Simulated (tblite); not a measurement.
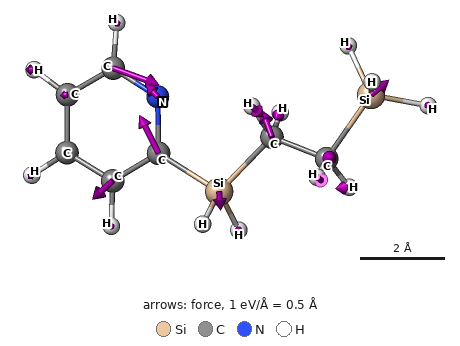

Starting geometry of C$_{7}$H$_{13}$NSi$_{2}$ with the computed forces as purple arrows. A ball-and-stick model, seen at a tilt.

These are results of tblite 0.8.0, GFN2-xTB geometry optimisation, gas phase, not measurements. 

Question: What follows when this structure is relaxed?

Answer: It isn't relaxed: the largest force vector, on a C atom, is 2.54 eV/Å. The final displacements have little in common with the starting forces (cosine between the two patterns 0.11). The largest moves after the best rigid fit, 1.06 Å, are those of H atoms. Largest moves by element: H 1.06 Å, Si 0.24 Å, C 0.16 Å, N 0.11 Å. Among the contacts that change: C–Si 1.851 → 1.895 Å, C–N 1.362 → 1.320 Å, C–C 1.499 → 1.529 Å, C–H 1.120 → 1.091 Å. Bond angles that change, for instance: H–C–H 113.9° → 106.0°, Si–C–C 105.7° → 112.6°, C–C–H 114.6° → 109.2°. Among other motions, torsion angles change about C–Si by about 45°. Over 133 geometry steps the energy falls by 0.449 eV. Cost: 1.5 s on 1 thread of Arm Neoverse V1 (shared host).
